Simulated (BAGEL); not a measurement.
# HF/6-311+G(d,p) (density fitting with qzvpp-jkfit) run of AlHSClF (SMILES [F][Al]([SH])[Cl])

Aim: the vertical electron affinity of AlHSClF at HF/6-311+G** (density fitting with qzvpp-jkfit), from 2 runs. 

The results are computed with BAGEL 1.2.2.

### Step 1. Starting point

AlHSClF has 5 atoms, charge 0, and is taken as a singlet. As SMILES, `[F][Al]([SH])[Cl]`. The shape is that of a PBE0-D4/def2-TZVP optimisation. This is one conformer, not always the lowest.

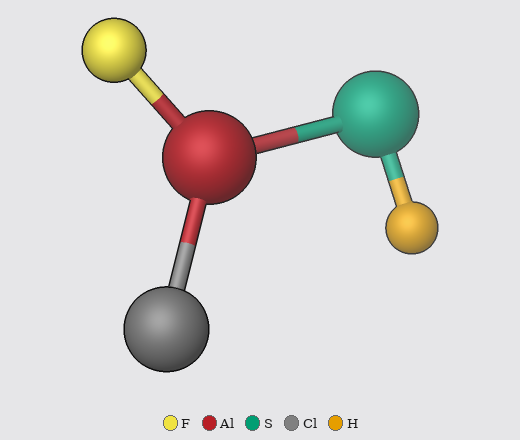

The structure, seen from a chosen angle (fluorine yellow, aluminium red, sulfur teal, chlorine grey, hydrogen amber).

### Step 2. The energy at HF/6-311+G(d,p) (density fitting with qzvpp-jkfit)

The input, job.json:

```json
{ "bagel": [

{
  "title": "molecule",
  "basis": "6-311+gss.json",
  "df_basis": "qzvpp-jkfit",
  "angstrom": true,
  "geometry": [
    { "atom": "F", "xyz": [   -1.074800,   -1.532300,    1.120000 ] },
    { "atom": "Al", "xyz": [   -0.434500,   -0.368700,    0.162600 ] },
    { "atom": "S", "xyz": [    1.608200,    0.228100,    0.503500 ] },
    { "atom": "Cl", "xyz": [   -1.607500,    0.476200,   -1.328000 ] },
    { "atom": "H", "xyz": [    1.558300,    1.123100,   -0.499600 ] }
  ]
},
{ "title": "hf" },
{ "title": "print", "file": "orbitals.molden", "orbitals": true }

]}
```

The basis set 6-311+G** is read from a file made from the Basis Set Exchange's data (not shown).

Launch:

```bash
BAGEL_NUM_THREADS=1 BAGEL job.json > job.out
```

Log:

```text
* using 1 threads per process

  ===============================================================
  ===============================================================

  *** Geometry ***

  { "atom" : "F", "xyz" : [     -2.031078,     -2.895627,      2.116493 ] },
  { "atom" : "Al", "xyz" : [     -0.821086,     -0.696742,      0.307269 ] },
  { "atom" : "S", "xyz" : [      3.039058,      0.431047,      0.951477 ] },
  { "atom" : "Cl", "xyz" : [     -3.037735,      0.899888,     -2.509556 ] },
  { "atom" : "H", "xyz" : [      2.944760,      2.122351,     -0.944107 ] },

  Number of auxiliary basis functions:      479

  Since a DF basis is specified, we compute 2- and 3-index integrals:
    o Being stored without compression. Storage requirement is 0.053 GB

  Number of basis functions:      118
  Number of electrons      :       56

    * METHOD: MOLECULE                             0.24

  *** RHF ***

  === Nuclear Repulsion ===
   245.3793436536

      * DIIS with orbital gradients will be used.

  === RHF iteration (6-311+gss.json) ===
      0      -1198.96963093          0.02243629           0.14
      1      -1199.11419364          0.01704404           0.14
      2      -1199.21834321          0.00136284           0.14
      3      -1199.22000405          0.00042889           0.14
      4      -1199.22019905          0.00009126           0.14
      5      -1199.22021154          0.00002716           0.12
      6      -1199.22021277          0.00000912           0.10
      7      -1199.22021291          0.00000200           0.13
      8      -1199.22021291          0.00000067           0.14
      9      -1199.22021291          0.00000032           0.14
     10      -1199.22021291          0.00000008           0.14
     11      -1199.22021291          0.00000002           0.14
     12      -1199.22021291          0.00000001           0.14
    * SCF iteration converged.

    * Permanent dipole moment:
           (   -0.295018,    -0.416269,     0.310960) a.u.

    * METHOD: HF                                   2.02

    * METHOD: PRINT                                0.02

  ===============================================================
```

Run time: 2.5 s. Hardware: 1 thread of Arm Neoverse V2, shared host; peak memory 0.17 GiB.

### Step 3. The doublet anion

The input, input.json:

```json
{ "bagel" : [

{
  "title" : "molecule",
  "basis" : "6-311+gss.json",
  "df_basis" : "qzvpp-jkfit",
  "angstrom" : true,
  "geometry" : [
    { "atom" : "F", "xyz" : [      -1.074800,      -1.532300,       1.120000 ] },
    { "atom" : "Al", "xyz" : [      -0.434500,      -0.368700,       0.162600 ] },
    { "atom" : "S", "xyz" : [       1.608200,       0.228100,       0.503500 ] },
    { "atom" : "Cl", "xyz" : [      -1.607500,       0.476200,      -1.328000 ] },
    { "atom" : "H", "xyz" : [       1.558300,       1.123100,      -0.499600 ] }
  ]
},

{ "title" : "uhf", "charge" : -1, "nopen" : 1 },

{ "title" : "print", "file" : "orbitals.molden", "orbitals" : true }

]}
```

The basis set 6-311+G** is read from a file made from the Basis Set Exchange's data (not shown).

Launch:

```bash
BAGEL_NUM_THREADS=1 BAGEL input.json > input.out
```

Log:

```text
* using 1 threads per process

  ===============================================================
  ===============================================================

  *** Geometry ***

  { "atom" : "F", "xyz" : [     -2.031078,     -2.895627,      2.116493 ] },
  { "atom" : "Al", "xyz" : [     -0.821086,     -0.696742,      0.307269 ] },
  { "atom" : "S", "xyz" : [      3.039058,      0.431047,      0.951477 ] },
  { "atom" : "Cl", "xyz" : [     -3.037735,      0.899888,     -2.509556 ] },
  { "atom" : "H", "xyz" : [      2.944760,      2.122351,     -0.944107 ] },

  Number of auxiliary basis functions:      479

  Since a DF basis is specified, we compute 2- and 3-index integrals:
    o Being stored without compression. Storage requirement is 0.053 GB

  Number of basis functions:      118
  Number of electrons      :       56

    * METHOD: MOLECULE                             0.25

  *** Open-shell HF ***

  === Nuclear Repulsion ===
   245.3793436536

      * DIIS with orbital gradients will be used.

  === UHF iteration (6-311+gss.json) ===
      0      -1198.86162230          0.04654610           0.26
      1      -1199.04926204          0.03762127           0.30
      2      -1199.12982162          0.02472779           0.29
      3      -1199.19108787          0.00120607           0.27
      4      -1199.19375037          0.00075207           0.27
      5      -1199.19486831          0.00035351           0.30
      6      -1199.19550382          0.00015680           0.30
      7      -1199.19566506          0.00005152           0.26
      8      -1199.19567840          0.00002609           0.28
      9      -1199.19568288          0.00001520           0.30
     10      -1199.19568414          0.00000711           0.30
     11      -1199.19568435          0.00000364           0.26
     12      -1199.19568441          0.00000180           0.29
     13      -1199.19568443          0.00000086           0.30
     14      -1199.19568443          0.00000035           0.30
     15      -1199.19568443          0.00000022           0.25
     16      -1199.19568443          0.00000019           0.29
     17      -1199.19568443          0.00000017           0.30
     18      -1199.19568443          0.00000015           0.30
     19      -1199.19568443          0.00000013           0.26
     20      -1199.19568443          0.00000009           0.26
     21      -1199.19568443          0.00000005           0.26
     22      -1199.19568443          0.00000002           0.30
     23      -1199.19568443          0.00000001           0.30
     24      -1199.19568443          0.00000001           0.28
    * SCF iteration converged.

    * S^2 (UHF) is 0.7544

    * Permanent dipole moment:
           (    0.010600,    -0.345194,     0.391708) a.u.

    * METHOD: UHF                                  7.33

    * METHOD: PRINT                                0.02

  ===============================================================
```

Wall time 7.8 s (1 thread of Arm Neoverse V2, shared host); peak memory 0.17 GiB.

### Step 4. Summary of results

Level: HF/6-311+G** (density fitting with qzvpp-jkfit).

| quantity | value |
| --- | --- |
| singlet AlHSClF: total energy | -1199.22021 Eh |
| singlet AlHSClF: dipole moment | 1.52 D |
| singlet AlHSClF: HOMO energy | -11.17 eV |
| singlet AlHSClF: LUMO energy | 0.77 eV |
| singlet AlHSClF: HOMO–LUMO gap | 11.94 eV |
| doublet anion: total energy | -1199.19568 Eh |
| doublet anion: ⟨S²⟩ | 0.754 |
| vertical electron affinity (to the doublet anion) | -0.667 eV |

The anion lies 0.67 eV (64.4 kJ/mol) above the neutral: the electron isn't bound at this level, and such a value depends on the basis. Hartree–Fock misses the correlation that binds many anions.
